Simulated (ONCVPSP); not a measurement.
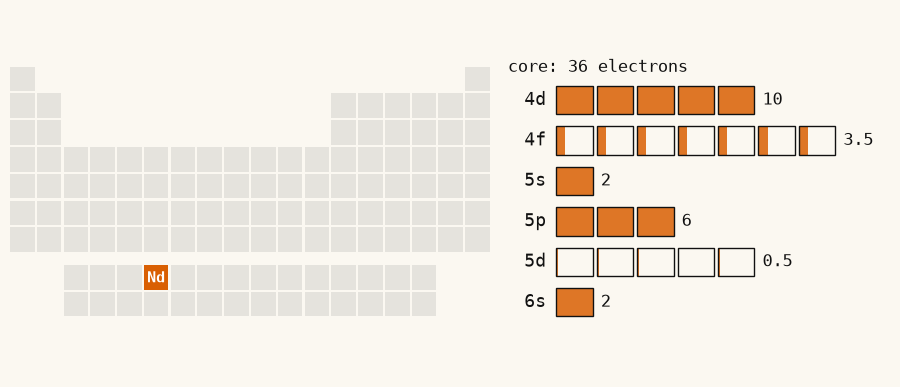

Fig. 1: Left, the place of neodymium in the periodic table; right, the valence shells of the reference configuration: a box for each of the 2l + 1 orbitals, shaded by the share of the shell that is filled, with the electron count at the right. The shells are those of the unaltered input.

# Nd: pseudopotential generation

- system: neodymium (Nd, Z = 60), core [Kr], reference valence 4d10 4f3.5 5s2 5p6 5d0.5 6s2, valence charge 24. (This line and the method describe the unaltered input from which the odd one was made.)
- method: ONCV potential, PBE, fully relativistic, made with ONCVPSP 4.0.1

**Input file**
```
# ATOM AND REFERENCE CONFIGURATION
# atsym  z   nc   nv     iexc    psfile
  Nd 60.00    8    6        4      upf
#
#   n    l    f
    1    0    2.00
    2    0    2.00
    2    1    6.00
    3    0    2.00
    3    1    6.00
    3    2   10.00
    4    0    2.00
    4    1    6.00
    4    2   10.00
    4    3    3.50
    5    0    2.00
    5    1    6.00
    5    2    0.50
    6    0    2.00
#
# PSEUDOPOTENTIAL AND OPTIMIZATION
# lmax
    3
#
#   l,   rc,      ep,       ncon, nbas, qcut
    0    2.85    0.00    4    7    3.40
    1    2.25    0.00    3    8    6.90
    2    1.10    0.00    4    8   13.30
    3    1.60    0.00    4    9    9.70
#
# LOCAL POTENTIAL
# lloc, lpopt,  rc(5),   dvloc0
    4    5    1.00    6.00
#
# VANDERBILT-KLEINMAN-BYLANDER PROJECTORs
# l, nproj, debl
    0    2    2.10
    1    2    2.00
    2    3    1.10
    3    2   -1.00
#
# MODEL CORE CHARGE
# icmod, fcfact, rcfact
    1    0.45    0.00
#
# LOG DERIVATIVE ANALYSIS
# epsh1, epsh2, depsh
   -6.00    5.00    0.04
#
# OUTPUT GRID
# rlmax, drl
    6.00    0.01
#
# TEST CONFIGURATIONS
# ncnf
    4
# nvcnf
#   n    l    f
    6
    4    2   10.00
    4    3    4.00
    5    0    2.00
    5    1    6.00
    5    2    0.00
    6    0    2.00
#
    6
    4    2   10.00
    4    3    4.00
    5    0    2.00
    5    1    6.00
    5    2    0.00
    6    0    1.00
#
    6
    4    2   10.00
    4    3    4.00
    5    0    2.00
    5    1    6.00
    5    2    0.00
    6    0    0.00
#
    6
    4    2   10.00
    4    3    4.00
    5    0    1.00
    5    1    6.00
    5    2    0.00
    6    0    2.00
#
```

Hardware: 1 CPU thread, shared host.

Command:
```bash
oncvpspr.x < Nd.dat > Nd.out
```

**Log (extracts)**
```
ONCVPSP  (Optimized Norm-Conservinng Vanderbilt PSeudopotential)
relativistic version 4.0.1

ONCVPSP  (Optimized Norm-Conservinng Vanderbilt PSeudopotential)
relativistic version 4.0.1 03/01/2019

While it is not required under the terms of the GNU GPL, it is
suggested that you cite D. R. Hamann, Phys. Rev. B 88, 085117 (2013)
in any publication utilizing these pseudopotentials.

test_data: must have debl>0.0)   3
ERROR: test_data found   1 ERROR; stopping
```

**Outcome**

| quantity | value |
| --- | --- |
| outcome | refused by the program |

**What went wrong**

One thing in this input was made wrong on purpose: debl of l = 3 set to -1.00 Ha. The generator stopped with the message “test_data: must have debl>0.0) 3”.

Run time: the ONCVPSP run behind this lasted 0.01 s of wall time on one thread (processor not recorded).
